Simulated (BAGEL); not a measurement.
**UHF/3-21G (density fitting with qzvpp-jkfit) run of Si2H4Cl (SMILES [SiH2][SiH2]Cl)**

What is the vertical electron affinity of Si2H4Cl at UHF/3-21G (density fitting with qzvpp-jkfit)? 

The calculation is run with BAGEL 1.2.2.

### Step 1. The system as given

The species is Si2H4Cl (7 atoms), meant as a doublet with charge 0. SMILES: `[SiH2][SiH2]Cl`. Geometry: relaxed at PBE0-D4/def2-TZVP. This is one conformer, not always the lowest.

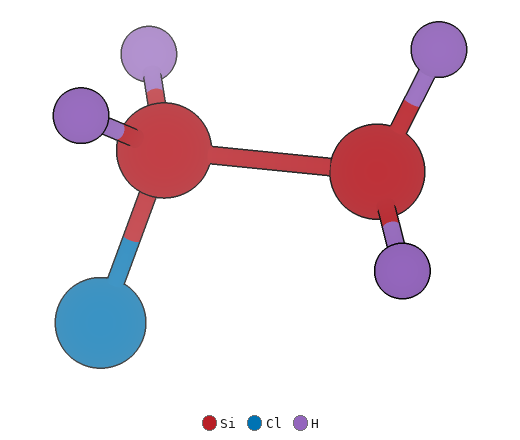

The structure, seen from a chosen angle (silicon red, chlorine blue, hydrogen purple).

### Step 2. A single-point energy at UHF/3-21G (density fitting with qzvpp-jkfit)

job.json

```json
{ "bagel": [

{
  "title": "molecule",
  "basis": "3-21g",
  "df_basis": "qzvpp-jkfit",
  "angstrom": "true",
  "geometry": [
    { "atom": "Si", "xyz": [   -1.304600,    0.197100,   -0.490100 ] },
    { "atom": "Si", "xyz": [    0.776300,   -0.077600,    0.507200 ] },
    { "atom": "Cl", "xyz": [    0.893700,   -2.004700,    1.231800 ] },
    { "atom": "H", "xyz": [   -1.568700,   -0.750400,   -1.605500 ] },
    { "atom": "H", "xyz": [   -1.580900,    1.597700,   -0.913100 ] },
    { "atom": "H", "xyz": [    0.925300,    0.861100,    1.647000 ] },
    { "atom": "H", "xyz": [    1.920200,    0.108800,   -0.423000 ] }
  ]
},
{
  "title": "uhf",
  "nopen": 1
},
{
  "title": "print",
  "file": "orbitals.molden",
  "orbitals": "true"
}

]}
```

Launch:

```console
$ BAGEL_NUM_THREADS=1 BAGEL job.json > job.out
```

The program printed:

```text
* using 1 threads per process

  ===============================================================
  ===============================================================

  *** Geometry ***

  { "atom" : "Si", "xyz" : [     -2.465337,      0.372465,     -0.926155 ] },
  { "atom" : "Si", "xyz" : [      1.466994,     -0.146643,      0.958469 ] },
  { "atom" : "Cl", "xyz" : [      1.688848,     -3.788334,      2.327765 ] },
  { "atom" : "H", "xyz" : [     -2.964413,     -1.418050,     -3.033955 ] },
  { "atom" : "H", "xyz" : [     -2.987468,      3.019215,     -1.725509 ] },
  { "atom" : "H", "xyz" : [      1.748564,      1.627243,      3.112379 ] },
  { "atom" : "H", "xyz" : [      3.628652,      0.205602,     -0.799354 ] },

  Number of auxiliary basis functions:      456

  Since a DF basis is specified, we compute 2- and 3-index integrals:
    o Being stored without compression. Storage requirement is 0.008 GB

  Number of basis functions:       47
  Number of electrons      :       49

    * METHOD: MOLECULE                             0.97

  *** Open-shell HF ***

  === Nuclear Repulsion ===
   181.6274829983

      * DIIS with orbital gradients will be used.

  === UHF iteration (3-21g) ===
      0      -1034.34840607          0.01844288           0.20
      1      -1034.39630144          0.00640855           0.33
      2      -1034.40132819          0.00215674           0.26
      3      -1034.40212198          0.00074978           0.31
      4      -1034.40236065          0.00021208           0.28
      5      -1034.40241739          0.00006002           0.21
      6      -1034.40242961          0.00001661           0.31
      7      -1034.40243222          0.00000838           0.43
      8      -1034.40243330          0.00000439           0.28
      9      -1034.40243356          0.00000165           0.34
     10      -1034.40243358          0.00000058           0.32
     11      -1034.40243358          0.00000025           0.41
     12      -1034.40243358          0.00000010           0.59
     13      -1034.40243359          0.00000003           0.52
     14      -1034.40243359          0.00000001           0.29
    * SCF iteration converged.

    * S^2 (UHF) is 0.7580

    * Permanent dipole moment:
           (    0.236199,    -0.997200,     0.396604) a.u.

    * METHOD: UHF                                  5.64

    * METHOD: PRINT                                0.01

  ===============================================================
```

Wall time 7.9 s (1 thread of Intel Xeon at 2.50GHz (Skylake/Cascade Lake), shared host).

### Step 3. The singlet anion, same level

input.json

```json
{ "bagel" : [

{
  "title" : "molecule",
  "basis" : "3-21g",
  "df_basis" : "qzvpp-jkfit",
  "angstrom" : true,
  "geometry" : [
    { "atom" : "Si", "xyz" : [   -1.304600,    0.197100,   -0.490100 ] },
    { "atom" : "Si", "xyz" : [    0.776300,   -0.077600,    0.507200 ] },
    { "atom" : "Cl", "xyz" : [    0.893700,   -2.004700,    1.231800 ] },
    { "atom" : "H", "xyz" : [   -1.568700,   -0.750400,   -1.605500 ] },
    { "atom" : "H", "xyz" : [   -1.580900,    1.597700,   -0.913100 ] },
    { "atom" : "H", "xyz" : [    0.925300,    0.861100,    1.647000 ] },
    { "atom" : "H", "xyz" : [    1.920200,    0.108800,   -0.423000 ] }
  ]
},
{ "title" : "hf", "charge" : -1 },
{ "title" : "print", "file" : "orbitals.molden", "orbitals" : true }

]}
```

Launch:

```console
$ BAGEL_NUM_THREADS=1 BAGEL input.json > input.out
```

The program printed:

```text
* using 1 threads per process

  ===============================================================
  ===============================================================

  *** Geometry ***

  { "atom" : "Si", "xyz" : [     -2.465337,      0.372465,     -0.926155 ] },
  { "atom" : "Si", "xyz" : [      1.466994,     -0.146643,      0.958469 ] },
  { "atom" : "Cl", "xyz" : [      1.688848,     -3.788334,      2.327765 ] },
  { "atom" : "H", "xyz" : [     -2.964413,     -1.418050,     -3.033955 ] },
  { "atom" : "H", "xyz" : [     -2.987468,      3.019215,     -1.725509 ] },
  { "atom" : "H", "xyz" : [      1.748564,      1.627243,      3.112379 ] },
  { "atom" : "H", "xyz" : [      3.628652,      0.205602,     -0.799354 ] },

  Number of auxiliary basis functions:      456

  Since a DF basis is specified, we compute 2- and 3-index integrals:
    o Being stored without compression. Storage requirement is 0.008 GB

  Number of basis functions:       47
  Number of electrons      :       49

    * METHOD: MOLECULE                             0.51

  *** RHF ***

  === Nuclear Repulsion ===
   181.6274829983

      * DIIS with orbital gradients will be used.

  === RHF iteration (3-21g) ===
      0      -1034.36958810          0.00905559           0.10
      1      -1034.41022595          0.00278252           0.21
      2      -1034.41388906          0.00064948           0.12
      3      -1034.41422916          0.00011874           0.10
      4      -1034.41424594          0.00003775           0.08
      5      -1034.41424836          0.00001044           0.09
      6      -1034.41424859          0.00000329           0.12
      7      -1034.41424861          0.00000104           0.11
      8      -1034.41424861          0.00000024           0.18
      9      -1034.41424861          0.00000008           0.10
     10      -1034.41424861          0.00000002           0.12
     11      -1034.41424861          0.00000001           0.11
    * SCF iteration converged.

    * Permanent dipole moment:
           (   -1.868025,     0.200581,    -0.487797) a.u.

    * METHOD: HF                                   1.90

    * METHOD: PRINT                                0.01

  ===============================================================
```

Run time: 3 s. Hardware: 1 thread of Intel Xeon at 2.50GHz (Skylake/Cascade Lake), shared host.

### Step 4. Results

At UHF/3-21G (density fitting with qzvpp-jkfit):

```
                                                            quantity           value
                                       doublet Si2H4Cl: total energy  -1034.40243 Eh
                                      doublet Si2H4Cl: dipole moment          2.79 D
                                               doublet Si2H4Cl: ⟨S²⟩           0.758
                                         singlet anion: total energy  -1034.41425 Eh
                                          singlet anion: HOMO energy        -1.16 eV
                                          singlet anion: LUMO energy         7.61 eV
singlet anion: HOMO–LUMO gap (to an unbound level, set by the basis)         8.77 eV
                   vertical electron affinity (to the singlet anion)        0.322 eV
```

**Reading.** At fixed nuclei the extra electron is bound by 0.32 eV (31.0 kJ/mol). The basis has no diffuse functions, so the error can pass this value.
